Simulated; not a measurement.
# Simulated STM of Ag(332)

What would an STM show on Ag(332) at several biases?

Main program and level: unnamed code; plane-wave DFT, PBEsol, built-in PAW, in the first sound run; inputs show where later runs differ.

## (1) The structure

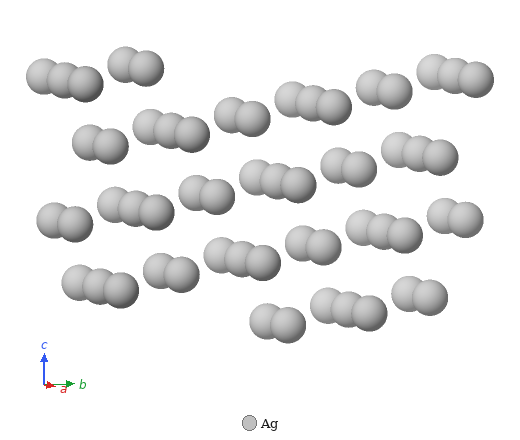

The cell as given, from the side, with the c axis up (silver light grey). 2×1×1 cells are drawn. Some periodic images of atoms are drawn too.

The cell holds 21 atoms: 21 Ag. Cell: a = 2.892 Å, b = 13.565 Å, c = 25.720 Å, α = 90.0°, β = 90.0°, γ = 90.0°. Vacuum lies along c.

## (2) Relaxation

The structure is relaxed first, because levels and dipoles at a surface follow the positions of the outer atoms.

input.yaml reads:

```yaml
crystal:
  lattice:
    - [2.89206674, 0.0, 0.0]
    - [0.0, 13.56499539, 0.0]
    - [0.0, 0.0, 25.7199092989]
  atoms:
    - { symbol: Ag, position: [0.5, 0.54545455, 0.3304832805] }
    - { symbol: Ag, position: [0.0, 0.72727273, 0.3474349525] }
    - { symbol: Ag, position: [0.5, 0.90909091, 0.3643866244] }
    - { symbol: Ag, position: [0.0, 0.09090909, 0.3813382964] }
    - { symbol: Ag, position: [0.5, 0.27272727, 0.3982899683] }
    - { symbol: Ag, position: [0.0, 0.45454545, 0.4152416403] }
    - { symbol: Ag, position: [0.5, 0.63636364, 0.4321933122] }
    - { symbol: Ag, position: [0.0, 0.81818182, 0.4491449842] }
    - { symbol: Ag, position: [0.5, 0.0, 0.4660966561] }
    - { symbol: Ag, position: [0.0, 0.18181818, 0.4830483281] }
    - { symbol: Ag, position: [0.5, 0.36363636, 0.5] }
    - { symbol: Ag, position: [0.0, 0.54545455, 0.5169516719] }
    - { symbol: Ag, position: [0.5, 0.72727273, 0.5339033439] }
    - { symbol: Ag, position: [0.0, 0.90909091, 0.5508550158] }
    - { symbol: Ag, position: [0.5, 0.09090909, 0.5678066878] }
    - { symbol: Ag, position: [0.0, 0.27272727, 0.5847583597] }
    - { symbol: Ag, position: [0.5, 0.45454545, 0.6017100317] }
    - { symbol: Ag, position: [0.0, 0.63636364, 0.6186617036] }
    - { symbol: Ag, position: [0.5, 0.81818182, 0.6356133756] }
    - { symbol: Ag, position: [0.0, 0.0, 0.6525650475] }
    - { symbol: Ag, position: [0.5, 0.18181818, 0.6695167195] }
kpoints:
  mp_grid: { grid: [10, 2, 1] }
hamiltonian:
  xc: pbesol
scf:
  occupations: { method: fermi_dirac, width: 0.1 }
  convergence: { dr2_threshold: 1.0e-08 }
efield:
  axis: 3
  dipole_correction: true
  ramp_position: 0.97
  ramp_width: 0.06
relax:
  f_tol: 0.015
  max_steps: 90
  constraints: [{ sites: [0, 1, 2, 3, 4, 5, 6] }]
output:
  write_potential: true
  write_density: true
  volumetric_format: npy
```

Command:

```
$ dft run input.yaml --threads 4 --pin off --max-ram 12288MiB --backend cpu --events-out ev --progress --plain --runs-dir out
```

Numbers of over 12 decimals in the logs are rounded to 6 here.

The program printed:

```text
Engine: dft, aarch64-unknown-linux-gnu
Pseudopotentials: kind: paw
Pseudopotential: Ag, paw, valence charge 19, recommended cutoff 420 eV (normal), Ag.paw
Functional definition: PBEsol
  exchange = pbesol_x
  correlation = pbesol_c
Crystal: 21 atoms, lattice volume = 1009.014 Å³
Basis set: ecut = 420 eV, 19697 PW (Γ), exchange–correlation on 40×192×360 points (8 copies of the dense FFT grid, shifted against one another)
Bands: 240, of which v1, the nominal top of the filled ones, is band 200 counted from 1 (199 counted from 0)
Symmetry: 2 space group operations
k-points: 12 of 20
Non-local potential: Ag, projectors of the file, l = 0: 3, l = 1: 2, l = 2: 2, l = 3: 1
PAW form: soft (Blöchl's): semilocal exchange-correlation on the pseudo side does not see the compensation charge
PAW frozen core: Ag, regenerated for the run's functional, and the local potential with it (the file was generated under x = pbe(κ = 0.804, μ = 0.219515), c = pbe(β = 0.066725))
PAW one-centre angular grid: Ag, 590 points (default); XC on 64 Gauss nodes
Initial density: superposition of atomic densities (neutral atoms: chi_scale 0, normalization atom), corrected by the library's trained network
Initial wavefunctions: pseudopotential atomic-orbital guess
Functional: x = pbesol(κ = 0.804, μ = 0.123457), c = pbesol(β = 0.046)
SCF iter   1: F=—  HF=-157961.676089 eV  |F-HF|=—  |Δ(HF+E_count)|=         —  Δρ=5.22e-3  dr2=2.82e-1  ethr=1.77e-3  p=0.000 e·Å  D=4.95e-10 V/Å  ΔV_dip=-0.00 eV  dr2_dipole=1.55e-9  V_vac-E_F(+/−)=4.41/4.41 eV  ⟨swp⟩=6.8  Hψ=11512  notcnv=0  defer=212
efield: sawtooth ramp at fractional position 0.9700 (set: `efield.ramp_position`, or a place that a band, a saddle search or an elastic batch's reference lends), width 0.0600; the density the first Hamiltonian is built on has a dipole p = 0.000 e·Å; the dipole correction subtracts the counter field D = 4.95e-10 V/Å, which shifts the + side's vacuum level by -0.00 eV against the − side's; the planar-averaged density in the ramp window peaks in size at 1.1e-6 e/Å³
preconditioner: auto → LDOS  [metal: Δε(μ)=0.083 eV  Ē_g=8.989 eV  σ=0.100 eV  W_gap=0.20  n_scr=182 (ndim 8)  ℏωp=17.8 eV  f_vac=0.598  D(μ)=7.86/eV (n_scr^D=40)  β→1.0]
SCF iter   2: F=—  HF=-157961.760469 eV  |F-HF|=—  |Δ(HF+E_count)|=   8.44e-2  Δρ=7.77e-3  dr2=4.80e-1  ethr=7.06e-5  p=0.000 e·Å  D=1.96e-6 V/Å  ΔV_dip=-0.00 eV  dr2_dipole=1.00e-7  V_vac-E_F(+/−)=4.49/4.49 eV  ⟨swp⟩=2.5  Hψ=5951  notcnv=0  defer=297
SCF iter   3: F=—  HF=-157961.620908 eV  |F-HF|=—  |Δ(HF+E_count)|=   1.40e-1  Δρ=7.46e-4  dr2=4.60e-3  ethr=7.06e-5  p=0.000 e·Å  D=2.74e-6 V/Å  ΔV_dip=-0.00 eV  dr2_dipole=6.15e-9  V_vac-E_F(+/−)=4.46/4.46 eV  ⟨swp⟩=2.2  Hψ=5067  notcnv=0  defer=297
SCF iter   4: F=—  HF=-157961.618952 eV  |F-HF|=—  |Δ(HF+E_count)|=   1.96e-3  Δρ=9.87e-5  dr2=1.10e-4  ethr=1.15e-6  p=-0.000 e·Å  D=-1.48e-6 V/Å  ΔV_dip=0.00 eV  dr2_dipole=3.44e-9  V_vac-E_F(+/−)=4.46/4.46 eV  ⟨swp⟩=3.8  Hψ=6834  notcnv=0  defer=293
SCF iter   5: F=—  HF=-157961.618970 eV  |F-HF|=—  |Δ(HF+E_count)|=   1.80e-5  Δρ=4.97e-5  dr2=2.19e-5  ethr=2.75e-8  p=0.000 e·Å  D=1.53e-6 V/Å  ΔV_dip=-0.00 eV  dr2_dipole=6.23e-11  V_vac-E_F(+/−)=4.46/4.46 eV  ⟨swp⟩=2.2  Hψ=4853  notcnv=0  defer=293
SCF iter   6: F=—  HF=-157961.618953 eV  |F-HF|=—  |Δ(HF+E_count)|=   1.70e-5  Δρ=8.45e-6  dr2=6.49e-7  ethr=5.48e-9  p=0.000 e·Å  D=1.16e-7 V/Å  ΔV_dip=-0.00 eV  dr2_dipole=2.87e-12  V_vac-E_F(+/−)=4.46/4.46 eV  ⟨swp⟩=2.0  Hψ=4600  notcnv=0  defer=274
SCF iter   7: F=—  HF=-157961.618953 eV  |F-HF|=—  |Δ(HF+E_count)|=   2.08e-7  Δρ=3.10e-6  dr2=1.11e-7  ethr=1.63e-10  p=0.000 e·Å  D=2.72e-7 V/Å  ΔV_dip=-0.00 eV  dr2_dipole=1.07e-11  V_vac-E_F(+/−)=4.46/4.46 eV  ⟨swp⟩=3.2  Hψ=5394  notcnv=0  defer=274
SCF iter   8: F=-157961.618953 eV  HF=-157961.618953 eV  |F-HF|=2.65e-8  |Δ(HF+E_count)|=   7.92e-8  Δρ=8.45e-7  dr2=9.28e-9  ethr=2.51e-12  p=0.000 e·Å  D=7.11e-8 V/Å  ΔV_dip=-0.00 eV  dr2_dipole=5.63e-14  V_vac-E_F(+/−)=4.46/4.46 eV  ⟨swp⟩=7.1  Hψ=17985  notcnv=0
SCF 1 converged in 8 iterations: F = -157961.618953 eV  dr2 = 9.28e-9
  greatest PAW one-centre occupation: 1.001 electrons in one spin orbital (limit 2), on the Ag atom at site 15 (counted from 0), in its partial waves of l = 0
relax step   1: F+E_penalty+E_count = -157961.61895289 eV  Δ(F+E_penalty+E_count) = +0.000e0 eV  max|allowed force component| = 4.699e-1 eV/Å  Δτ_max = 0.0000 Å  (8 SCF iters, accepted)
Initial density: handed on by an earlier stage of this run
Initial wavefunctions: those handed on with the density
iter 1 solved again at ethr=2.82e-5 eV; its pass at ethr=3.10e-3 eV (dr2=1.13e-1 eV) is discarded
SCF iter   1: F=—  HF=-157961.759562 eV  |F-HF|=—  |Δ(HF+E_count)|=         —  Δρ=3.05e-3  dr2=9.91e-2  ethr=2.82e-5  p=0.000 e·Å  D=6.57e-8 V/Å  ΔV_dip=-0.00 eV  dr2_dipole=5.28e-4  V_vac-E_F(+/−)=4.45/4.45 eV  ⟨swp⟩=2.0  Hψ=10850  notcnv=0  defer=283
efield: sawtooth ramp at fractional position 0.9700 (set: `efield.ramp_position`, or a place that a band, a saddle search or an elastic batch's reference lends), width 0.0600; the density the first Hamiltonian is built on has a dipole p = 0.000 e·Å; the dipole correction subtracts the counter field D = 6.57e-8 V/Å, which shifts the + side's vacuum level by -0.00 eV against the − side's; the planar-averaged density in the ramp window peaks in size at 8.0e-8 e/Å³
preconditioner: auto → LDOS  [metal: Δε(μ)=0.023 eV  Ē_g=9.089 eV  σ=0.100 eV  W_gap=0.06  n_scr=182 (ndim 8)  ℏωp=17.8 eV  f_vac=0.603  D(μ)=7.64/eV (n_scr^D=36)  β→1.0]
SCF iter   2: F=—  HF=-157961.758458 eV  |F-HF|=—  |Δ(HF+E_count)|=   1.10e-3  Δρ=3.16e-3  dr2=1.27e-1  ethr=2.48e-5  p=-0.016 e·Å  D=-2.82e-3 V/Å  ΔV_dip=0.07 eV  dr2_dipole=1.10e-2  V_vac-E_F(+/−)=4.53/4.46 eV  ⟨swp⟩=2.0  Hψ=5052  notcnv=0  defer=283
SCF iter   3: F=—  HF=-157961.726647 eV  |F-HF|=—  |Δ(HF+E_count)|=   3.18e-2  Δρ=5.27e-4  dr2=4.66e-3  ethr=2.48e-5  p=-0.002 e·Å  D=-2.74e-4 V/Å  ΔV_dip=0.01 eV  dr2_dipole=7.52e-4  V_vac-E_F(+/−)=4.46/4.45 eV  ⟨swp⟩=2.0  Hψ=4821  notcnv=0  defer=283
SCF iter   4: F=—  HF=-157961.726396 eV  |F-HF|=—  |Δ(HF+E_count)|=   2.51e-4  Δρ=3.50e-4  dr2=1.04e-3  ethr=1.17e-6  p=-0.001 e·Å  D=-2.00e-4 V/Å  ΔV_dip=0.01 eV  dr2_dipole=1.15e-5  V_vac-E_F(+/−)=4.46/4.45 eV  ⟨swp⟩=2.0  Hψ=4860  notcnv=0  defer=283
SCF iter   5: F=—  HF=-157961.726125 eV  |F-HF|=—  |Δ(HF+E_count)|=   2.71e-4  Δρ=6.80e-5  dr2=5.99e-5  ethr=2.60e-7  p=-0.000 e·Å  D=-8.64e-5 V/Å  ΔV_dip=0.00 eV  dr2_dipole=2.88e-6  V_vac-E_F(+/−)=4.46/4.45 eV  ⟨swp⟩=2.2  Hψ=4857  notcnv=0  defer=283
[...]
efield: sawtooth ramp at fractional position 0.9700 (set: `efield.ramp_position`, or a place that a band, a saddle search or an elastic batch's reference lends), width 0.0600; the density the first Hamiltonian is built on has a dipole p = -0.004 e·Å; the dipole correction subtracts the counter field D = -7.37e-4 V/Å, which shifts the + side's vacuum level by +0.02 eV against the − side's; the planar-averaged density in the ramp window peaks in size at 9.8e-8 e/Å³
preconditioner: auto → LDOS  [metal: Δε(μ)=0.040 eV  Ē_g=9.130 eV  σ=0.100 eV  W_gap=0.10  n_scr=182 (ndim 8)  ℏωp=17.8 eV  f_vac=0.606  D(μ)=7.49/eV (n_scr^D=36)  β→1.0]
SCF iter   2: F=—  HF=-157961.748676 eV  |F-HF|=—  |Δ(HF+E_count)|=   1.24e-4  Δρ=2.28e-4  dr2=8.19e-4  ethr=1.84e-7  p=-0.003 e·Å  D=-5.80e-4 V/Å  ΔV_dip=0.01 eV  dr2_dipole=1.37e-4  V_vac-E_F(+/−)=4.46/4.44 eV  ⟨swp⟩=2.8  Hψ=6166  notcnv=0  defer=294
SCF iter   3: F=—  HF=-157961.748502 eV  |F-HF|=—  |Δ(HF+E_count)|=   1.75e-4  Δρ=4.55e-5  dr2=2.65e-5  ethr=1.84e-7  p=-0.004 e·Å  D=-7.29e-4 V/Å  ΔV_dip=0.02 eV  dr2_dipole=3.59e-6  V_vac-E_F(+/−)=4.46/4.44 eV  ⟨swp⟩=2.2  Hψ=4182  notcnv=0  defer=294
SCF iter   4: F=—  HF=-157961.748496 eV  |F-HF|=—  |Δ(HF+E_count)|=   6.24e-6  Δρ=4.77e-5  dr2=2.05e-5  ethr=6.65e-9  p=-0.004 e·Å  D=-7.16e-4 V/Å  ΔV_dip=0.02 eV  dr2_dipole=1.83e-7  V_vac-E_F(+/−)=4.46/4.44 eV  ⟨swp⟩=2.8  Hψ=5508  notcnv=0  defer=294
SCF iter   5: F=—  HF=-157961.748491 eV  |F-HF|=—  |Δ(HF+E_count)|=   4.86e-6  Δρ=6.40e-6  dr2=6.05e-7  ethr=5.13e-9  p=-0.004 e·Å  D=-7.31e-4 V/Å  ΔV_dip=0.02 eV  dr2_dipole=4.34e-8  V_vac-E_F(+/−)=4.46/4.44 eV  ⟨swp⟩=2.0  Hψ=4789  notcnv=0  defer=294
SCF iter   6: F=—  HF=-157961.748491 eV  |F-HF|=—  |Δ(HF+E_count)|=   9.12e-8  Δρ=1.47e-6  dr2=2.65e-8  ethr=1.52e-10  p=-0.004 e·Å  D=-7.33e-4 V/Å  ΔV_dip=0.02 eV  dr2_dipole=8.52e-10  V_vac-E_F(+/−)=4.46/4.44 eV  ⟨swp⟩=2.0  Hψ=4829  notcnv=0  defer=294
SCF iter   7: F=-157961.748491 eV  HF=-157961.748491 eV  |F-HF|=5.27e-9  |Δ(HF+E_count)|=   1.25e-8  Δρ=3.27e-7  dr2=2.01e-9  ethr=2.51e-12  p=-0.004 e·Å  D=-7.33e-4 V/Å  ΔV_dip=0.02 eV  dr2_dipole=6.83e-12  V_vac-E_F(+/−)=4.46/4.44 eV  ⟨swp⟩=8.3  Hψ=16902  notcnv=0
SCF 4 converged in 7 iterations: F = -157961.748491 eV  dr2 = 2.01e-9
relax step   4: F+E_penalty+E_count = -157961.74849068 eV  Δ(F+E_penalty+E_count) = -4.227e-4 eV  max|allowed force component| = 2.020e-3 eV/Å  Δτ_max = 0.0097 Å  (7 SCF iters, accepted)
NSCF: frozen V_eff on 12 k-points
the band table was solved once a step of the walk had ended and its energy, with any forces and stress, was formed, with the checks that follow a solve (13179 applications of the Hamiltonian). They found nothing against the state; the energy, forces and stress were not computed again (output.eigenvalues in the input reference)
WARN: The output density's exchange-correlation potential varies sharply where the density is thin. Do not read a vacuum level from v_tot or v_xc, or from such a field of the output density. On a cell that repeats whose density bears no net charge and no dipole along the vacuum's axis use v_es (v_loc + v_h of the components); under efield.dipole_correction with no amplitude use v_es + v_field, which holds any externa [...]
SCF converged after 7 iterations
Free energy (F): -157961.748491 eV
Harris-Foulkes:  -157961.748491 eV  (|F-HF|=5.27e-9)
Internal energy: -157961.509229 eV  (E = F + TS)
E sigma→0 (E₀):  -157961.628860 eV
Entropy (-TS):   -0.239261 eV (-11.393 meV/atom)
Fermi energy:    3.259881 eV
Dipole field:    D = -0.000731 V/Å  (p = -0.004076 e·Å, saw-weighted, corrected)
Work function:   Φ+ = 4.4588 eV   Φ− = 4.4400 eV
Levels:          The Fermi level and band energies are counted from a zero that moves with the ramp; work functions are not
--- Per-component energies (eV) ---
  E_band       = -10495.275339
  E_kinetic    = 11071.667997
  E_local      = -718392.569270  (includes V_loc(G=0)·N_el)
  E_nonlocal   = 1738.976942
  E_hartree    = 354320.996294
  E_xc         = -3847.528408
  E_vxc        = -4908.230543  (∫ρ·V_xc dr)
  E_paw        = -80532.253414  (= ΣΔE_a)
  E_vpaw       = -8647.101575  (= ΣTr[D̂ρ^β])
  E_aug_tail   = 0.006246  (compensation charges beyond the density's cutoff)
  E_efield     = 0.000001  (sawtooth field / dipole correction)
  E_vefield    = -0.021522  (∫n·V_field dr)
  E_ewald      = 277672.416861
  E_core_change = 6.777520  (= ΣΔE_core)
  E_smearing   = -0.239261  (= −TS)
  E_closure    = -0.000000  (closes the sum)
  Σ components = -157961.748491   (vs F -157961.748491, Δ=0.00e0)
--- Forces (eV/Å), atoms counted from 1 ---
  atom   1  Ag     0.00000000     0.18689312     0.45939032
  atom   2  Ag     0.00000000    -0.07464633     0.07435128
  atom   3  Ag     0.00000000     0.00025991     0.00266310
  atom   4  Ag     0.00000000     0.00683199    -0.01794310
  atom   5  Ag     0.00000000     0.03561375    -0.05037001
  atom   6  Ag     0.00000000    -0.09648112    -0.28341183
  atom   7  Ag     0.00000000    -0.06332617    -0.19276346
  atom   8  Ag     0.00000000    -0.00021019     0.00000967
  atom   9  Ag     0.00000000     0.00017939     0.00065566
  atom  10  Ag     0.00000000     0.00083474     0.00013391
  atom  11  Ag     0.00000000     0.00093284     0.00105064
  atom  12  Ag     0.00000000    -0.00008766     0.00074638
  atom  13  Ag     0.00000000    -0.00003580    -0.00071117
  atom  14  Ag     0.00000000     0.00039460    -0.00009725
  atom  15  Ag     0.00000000     0.00105528     0.00201952
  atom  16  Ag     0.00000000     0.00000466     0.00105854
  atom  17  Ag     0.00000000     0.00093479     0.00124284
  atom  18  Ag     0.00000000    -0.00001391     0.00182281
  atom  19  Ag     0.00000000     0.00038871    -0.00014344
  atom  20  Ag     0.00000000     0.00100668     0.00074359
  atom  21  Ag     0.00000000    -0.00051982    -0.00044009
  max |Σ_I F_I| component: 9.45e-6 eV/Å
--- Band table (eV; the first three rows and the last of 12) ---
  k-point 0: bands = [... 196 lower, 0.9264, 0.9579, 0.9970, 1.4941, 1.8748, 1.9134, 2.5357, 2.9679, ... 36 higher]
  k-point 1: bands = [... 196 lower, 0.5190, 0.7073, 1.0722, 1.9180, 2.2589, 2.7328, 2.9061, 3.1022, ... 36 higher]
  k-point 2: bands = [... 196 lower, 1.2405, 1.3844, 1.4677, 1.8359, 2.2817, 2.2925, 2.8094, 3.2443, ... 36 higher]
  k-point 11: bands = [... 196 lower, 3.7184, 3.8233, 3.8412, 4.5556, 4.5752, 5.0677, 5.0719, 5.1255, ... 36 higher]
--- Relaxed structure (4 steps of the walk, 4 accepted, 0 SCFs on fresh bases) ---
  F+E_penalty+E_count = -157961.74849068 eV   max|allowed force component| = 2.020e-3 eV/Å
  atoms:
    - { symbol: Ag, position: [0.5, 0.545455, 0.3304832805] }
    - { symbol: Ag, position: [0.0, 0.727273, 0.3474349525] }
    - { symbol: Ag, position: [0.5, 0.909091, 0.3643866244] }
    - { symbol: Ag, position: [0.0, 0.090909, 0.3813382964] }
    - { symbol: Ag, position: [0.5, 0.272727, 0.3982899683] }
    - { symbol: Ag, position: [0.0, 0.454545, 0.4152416403] }
    - { symbol: Ag, position: [0.5, 0.636364, 0.4321933122] }
    - { symbol: Ag, position: [0.0, 0.818503, 0.446832] }
    - { symbol: Ag, position: [0.5, 0.00155725, 0.463654] }
    - { symbol: Ag, position: [0.0, 0.185162, 0.480819] }
    - { symbol: Ag, position: [0.5, 0.365109, 0.498582] }
    - { symbol: Ag, position: [0.0, 0.545769, 0.514977] }
    - { symbol: Ag, position: [0.5, 0.728207, 0.529965] }
    - { symbol: Ag, position: [0.0, 0.910141, 0.545779] }
    - { symbol: Ag, position: [0.5, 0.093319, 0.561644] }
    - { symbol: Ag, position: [0.0, 0.279421, 0.582899] }
    - { symbol: Ag, position: [0.5, 0.459156, 0.598632] }
    - { symbol: Ag, position: [0.0, 0.639688, 0.613627] }
    - { symbol: Ag, position: [0.5, 0.819116, 0.629007] }
    - { symbol: Ag, position: [0.0, -0.00219075, 0.644768] }
    - { symbol: Ag, position: [0.5, 0.175097, 0.659193] }
```

The job ended after 5.5 min (4 threads of Arm Neoverse V2, shared host; peak memory 5 GiB; 22 min of CPU time).

Relaxation path:

| step | energy less that of the first step (eV) | largest force component (eV/Å) |
| --- | --- | --- |
| 1 | 0.0000 | 0.4699 |
| 2 | -0.1072 | 0.1077 |
| 3 | -0.1291 | 0.0182 |
| 4 | -0.1295 | 0.0020 |

The run keeps the 2 symmetry operations that it works with, so distortions that break them were not tested.

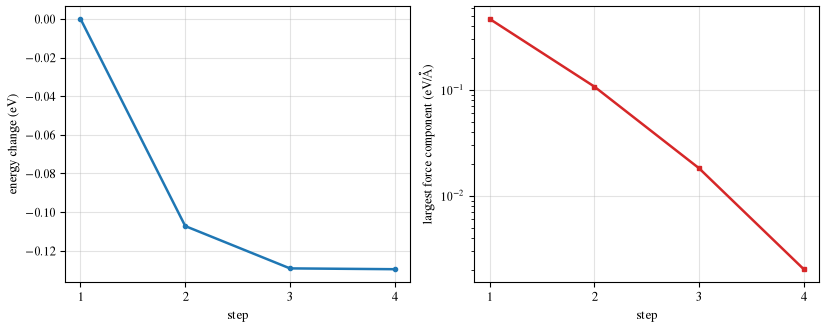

Energy and largest force along the relaxation.

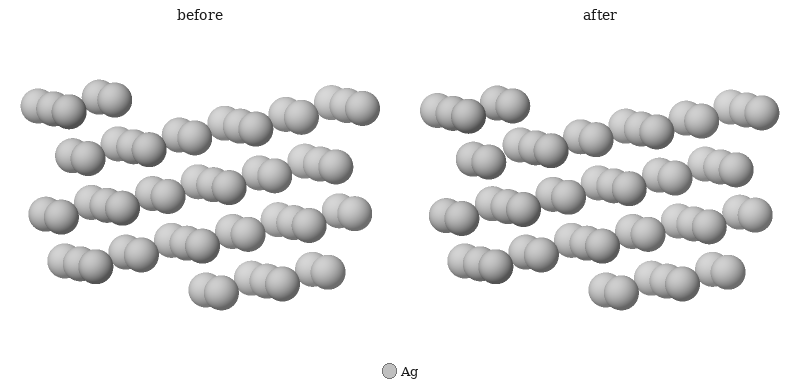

Before and after, at one scale.

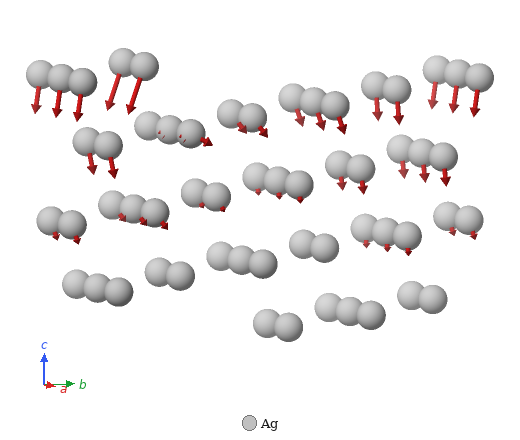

Displacements in the relaxation, exaggerated; the longest in the cell stands for 0.28 Å. 2×1×1 cells are drawn. Some periodic images of atoms are drawn too.

The atoms that moved most (Å):

| atom | dx | dy | dz | length |
| --- | --- | --- | --- | --- |
| Ag21 | 0.000 | -0.091 | -0.266 | 0.281 |
| Ag20 | 0.000 | -0.030 | -0.201 | 0.203 |
| Ag19 | 0.000 | 0.013 | -0.170 | 0.170 |
| Ag15 | 0.000 | 0.033 | -0.159 | 0.162 |
| Ag18 | 0.000 | 0.045 | -0.129 | 0.137 |
| Ag14 | 0.000 | 0.014 | -0.131 | 0.131 |
| Ag16 | 0.000 | 0.091 | -0.048 | 0.103 |
| Ag13 | 0.000 | 0.013 | -0.101 | 0.102 |

Final coordinates:

```cif
data_structure
_symmetry_space_group_name_H-M 'P 1'
_symmetry_Int_Tables_number 1
_cell_length_a 2.8921
_cell_length_b 13.5650
_cell_length_c 25.7199
_cell_angle_alpha 90.000
_cell_angle_beta 90.000
_cell_angle_gamma 90.000
_cell_volume 1009.01
loop_
_atom_site_label
_atom_site_type_symbol
_atom_site_fract_x
_atom_site_fract_y
_atom_site_fract_z
_atom_site_occupancy
Ag1 Ag 0.50000 0.54545 0.33048 1
Ag2 Ag 0.00000 0.72727 0.34743 1
Ag3 Ag 0.50000 0.90909 0.36439 1
Ag4 Ag 0.00000 0.09091 0.38134 1
Ag5 Ag 0.50000 0.27273 0.39829 1
Ag6 Ag 0.00000 0.45455 0.41524 1
Ag7 Ag 0.50000 0.63636 0.43219 1
Ag8 Ag 0.00000 0.81850 0.44683 1
Ag9 Ag 0.50000 0.00156 0.46365 1
Ag10 Ag 0.00000 0.18516 0.48082 1
Ag11 Ag 0.50000 0.36511 0.49858 1
Ag12 Ag 0.00000 0.54577 0.51498 1
Ag13 Ag 0.50000 0.72821 0.52997 1
Ag14 Ag 0.00000 0.91014 0.54578 1
Ag15 Ag 0.50000 0.09332 0.56164 1
Ag16 Ag 0.00000 0.27942 0.58290 1
Ag17 Ag 0.50000 0.45916 0.59863 1
Ag18 Ag 0.00000 0.63969 0.61363 1
Ag19 Ag 0.50000 0.81912 0.62901 1
Ag20 Ag 0.00000 0.99781 0.64477 1
Ag21 Ag 0.50000 0.17510 0.65919 1
```

This step gave:

- energy at zero smearing: -157961.6289 eV
- work function, upper face: 4.459 eV
- dipole along the normal: -0.004076 e·Å

The relaxation took 4 steps and lowered the energy by 0.13 eV; the largest force on the free atoms ends at 0.0020 eV/Å.

The work function of the upper face is 4.46 eV.

[end of part 1 of 3]

[Logs are printed without paths, hosts, clocks, repeated set-up lines and the standing remarks that a program may print on its own settings, such as how far it seeks lower states.]

[Hosts, paths, dates, database ids (printed as entryN), source tags and the programs' standing remarks are cut or masked in the printed files.]
